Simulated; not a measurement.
## Electronic structure of C4H10F3NTi in real space

Input

```
crystal:
  periodic: [false, false, false]
  atoms:
    - {symbol: Ti, position_ang: [-0.144626, 0.072324, -2.228559]}
    - {symbol: N, position_ang: [0.006982, -0.092675, -0.396424]}
    - {symbol: C, position_ang: [0.046638, -1.310909, 0.399440]}
    - {symbol: C, position_ang: [1.423849, -1.604948, 0.988795]}
    - {symbol: C, position_ang: [0.026171, 1.193295, 0.296509]}
    - {symbol: C, position_ang: [-1.314463, 1.562025, 0.924146]}
    - {symbol: H, position_ang: [-0.263591, -2.147757, -0.248874]}
    - {symbol: H, position_ang: [-0.708513, -1.249551, 1.207852]}
    - {symbol: H, position_ang: [2.172810, -1.714089, 0.188881]}
    - {symbol: H, position_ang: [1.760931, -0.803246, 1.664413]}
    - {symbol: H, position_ang: [1.398722, -2.540249, 1.569632]}
    - {symbol: H, position_ang: [0.834524, 1.194609, 1.053196]}
    - {symbol: H, position_ang: [0.317891, 1.973011, -0.434043]}
    - {symbol: H, position_ang: [-2.092517, 1.615236, 0.147166]}
    - {symbol: H, position_ang: [-1.626148, 0.822869, 1.678486]}
    - {symbol: H, position_ang: [-1.250772, 2.542225, 1.421775]}
    - {symbol: F, position_ang: [1.239970, 0.991564, -2.817141]}
    - {symbol: F, position_ang: [-1.585009, 1.046231, -2.530033]}
    - {symbol: F, position_ang: [-0.242850, -1.549945, -2.885216]}
basis:
  gaussian: {orbitals: def2-TZVP, initial_orbitals: start.molden}
hamiltonian: {xc: pbe0, dispersion: d4}
scf: {omitted_lower_state_checks: [starts]}
output: {orbitals: {seedname: orbitals}}
```

Run with:

```sh
dft run in.yaml --threads 4 --pin off --events-out ev --progress --plain --max-ram 4787MiB
```

Geometry: r2SCAN-D4/def2-SVP.

Theory: RKS PBE0-D4/def2-TZVP.

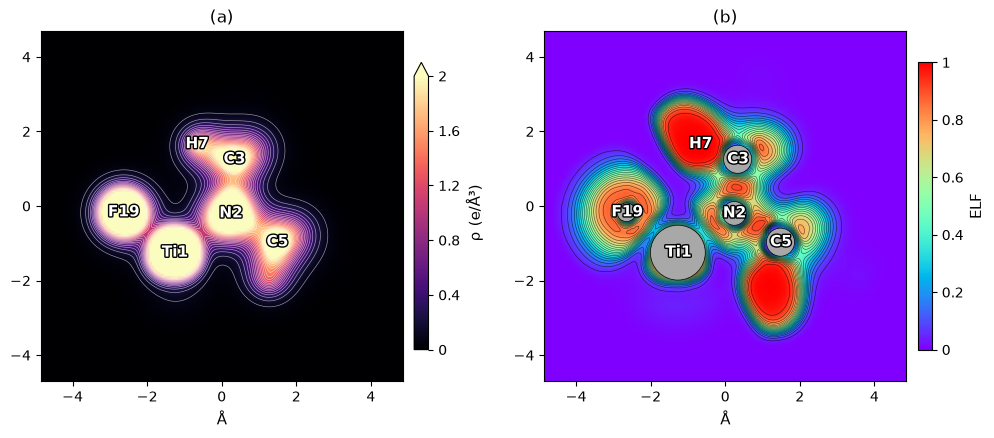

Figure 1. (a) electron density; (b) ELF on the plane of atoms C5, Ti1 and F19. Grey discs cover the atomic cores in the ELF map.

Q: Describe what can be read from this map.

A:
- The plane passes through Ti, N, C, H and F nuclei.
- C–N (1.46 Å): the density is about 1.9 e/Å³ at the midpoint; the ELF peaks at about 0.90 between the atoms: a covalent bond.
- Ti–F (1.75 Å): the density is about 1.1 e/Å³ at the midpoint; the ELF peaks at about 0.85 in the valence shell of F, 0.5 Å from its nucleus, and drops to about 0.25 between the two atoms.
- Ti–N (1.85 Å): the density is about 1.1 e/Å³ at the midpoint; the ELF peaks at about 0.85 in the valence shell of N, 0.6 Å from its nucleus, and is about 0.40 at the midpoint.
- C–Ti (2.77 Å): ρ at the midpoint is about 0.47 e/Å³; the ELF is about 0.45 at the midpoint.
- C–H (1.10 Å): ρ at the midpoint is about 2 e/Å³; the ELF climbs to about 1 towards the hydrogen, as it does in any bond to H; a covalent bond by its length.

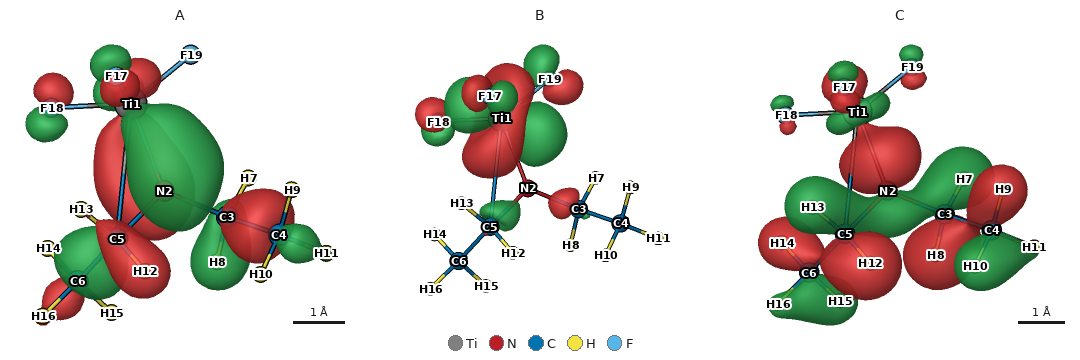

Figure 2. Three frontier orbitals at ±0.1 Å⁻³ᐟ² (green and red are the two phases), in no order.

Q: Which picture is the HOMO−1, the HOMO and the LUMO?

A: C is the HOMO−1 (−9.26 eV). By Hirshfeld shares it lies mainly on N2 (about 20 %), C3 (about 10 %), C5 (about 10 %) and Ti1 (about 10 %). A is the HOMO (−7.32 eV). By Hirshfeld shares it lies mainly on N2 (about 45 %), Ti1 (about 15 %), C3 (about 5 %) and C5 (about 5 %). B is the LUMO (−2.01 eV). Its weight (Hirshfeld) is mainly on Ti1 (about 80 %) and F19 (about 5 %).

Q: What is the HOMO–LUMO gap?

A: 5.31 eV between the orbital energies.

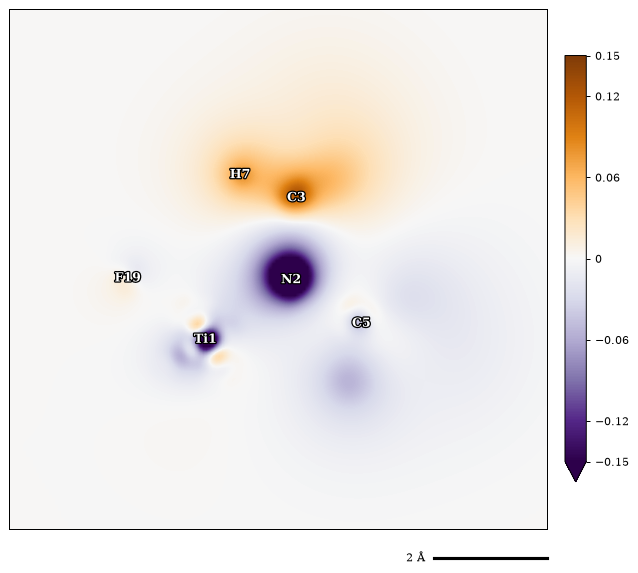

Figure 3. The HOMO on the plane of atoms C5, Ti1 and F19 (values in Å⁻³ᐟ²; the overall sign is arbitrary).

Q: Describe this orbital and give its energy.

A: By Hirshfeld shares it lies mainly on N2 (about 45 %), Ti1 (about 15 %), C3 (about 5 %) and C5 (about 5 %). Its energy is −7.32 eV.

Run time: the PBE0-D4/def2-TZVP single point behind this (19 atoms in its input) took 14 s of wall time on 4 threads of Arm Neoverse V2. The host was shared with other jobs. The program was a development build.
